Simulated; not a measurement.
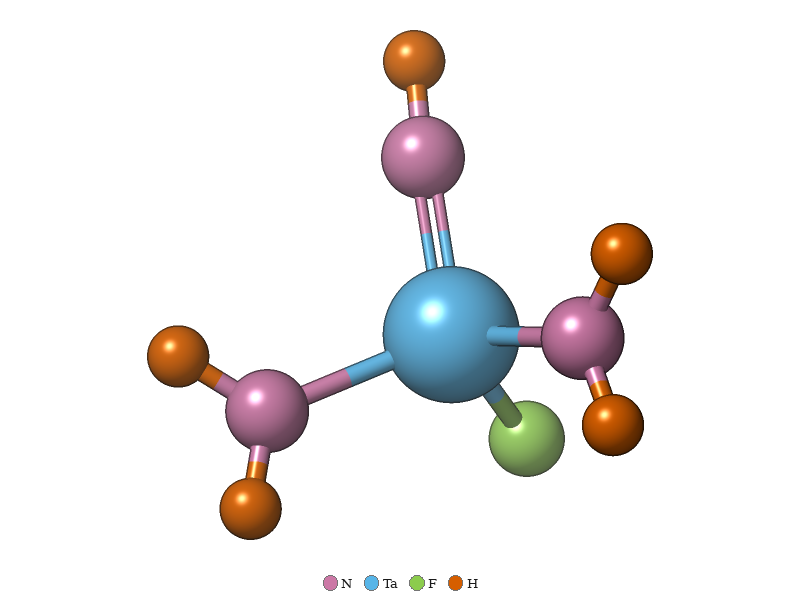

Starting geometry of the run.

The calculation was set up as follows.

```yaml
crystal:
  periodic: [false, false, false]
  atoms:
    - {symbol: N, position_ang: [-1.415683, 1.149615, -0.259763]}
    - {symbol: Ta, position_ang: [-0.175132, -0.089726, -0.474012]}
    - {symbol: N, position_ang: [-0.500850, -1.425476, 0.954928]}
    - {symbol: N, position_ang: [1.559121, 0.844550, -0.246609]}
    - {symbol: F, position_ang: [-0.204316, -0.959021, -2.166458]}
    - {symbol: H, position_ang: [-2.174525, 1.807061, -0.318405]}
    - {symbol: H, position_ang: [-1.228028, -1.367933, 1.650163]}
    - {symbol: H, position_ang: [0.093365, -2.221204, 1.141471]}
    - {symbol: H, position_ang: [1.669147, 1.824613, -0.039689]}
    - {symbol: H, position_ang: [2.459801, 0.386521, -0.238826]}
basis:
  gaussian: {orbitals: def2-SVP}
hamiltonian: {xc: {name: BLYP}, dispersion: d4}
md: {timestep: 0.5 fs, n_steps: 30, ensemble: nvt_langevin, temperature: 500, initial_velocities: maxwell_boltzmann, friction: 0.01, seed: 230}
```

Command:

```sh
dft run in.yaml --threads 4 --pin off --events-out ev --progress --plain --max-ram 10444MiB
```

What the program printed (its end):

```
mean field -8816.91401934 eV, -324.0156138917 hartree, gradient 1.5e-5 eV, S^2 0.000000; 1 other end points of the search recorded, 0 dependent functions left out
the calculation of the forces begins
reference -8816.91443496 eV, -324.0156291655 hartree; 24, 24 occupied and 89, 89 virtual orbitals, 1258 factors
md step    30: t =    15.00 fs  T =   223.8 K  F+E_penalty+E_count = -8817.33841641 eV  E_kin = 0.289338 eV  (34 SCF iters, 3 dispersion substeps)
Total energy: -8817.33883203 eV, -324.0312254703 hartree
Atom 0 at    -1.482731     1.162319    -0.116592 Å, force    -0.021469    -0.519262    -0.681393 eV/Å
Atom 1 at    -0.178120    -0.097902    -0.480878 Å, force    -2.049167     1.773081     0.378094 eV/Å
Atom 2 at    -0.413908    -1.362317     1.030696 Å, force     1.204273    -1.203962    -0.689410 eV/Å
Atom 3 at     1.587117     0.829999    -0.265514 Å, force     1.520281     0.006787     1.851125 eV/Å
Atom 4 at    -0.252650    -0.945946    -2.203782 Å, force     0.054969    -0.152560    -0.057635 eV/Å
Atom 5 at    -2.400490     1.697969    -0.240118 Å, force     1.509416    -0.784113     0.185497 eV/Å
Atom 6 at    -1.175360    -1.550610     1.675950 Å, force    -0.131969    -0.029301     0.306076 eV/Å
Atom 7 at     0.266245    -2.177557     0.981914 Å, force    -0.897265     0.684199     0.400635 eV/Å
Atom 8 at     1.689514     1.558502     0.481233 Å, force    -0.479185     0.137941    -0.815341 eV/Å
Atom 9 at     2.420601     0.246221     0.040274 Å, force    -0.709884     0.087190    -0.877648 eV/Å
Dipole moment:     0.190648    -0.296785     0.531332 e Å
```

Self-consistency was reached.

Run time: the run behind this (10 atoms in its input) took 34 s of wall time on 4 threads of Arm Neoverse V2. The host was shared, and the program was a development build.
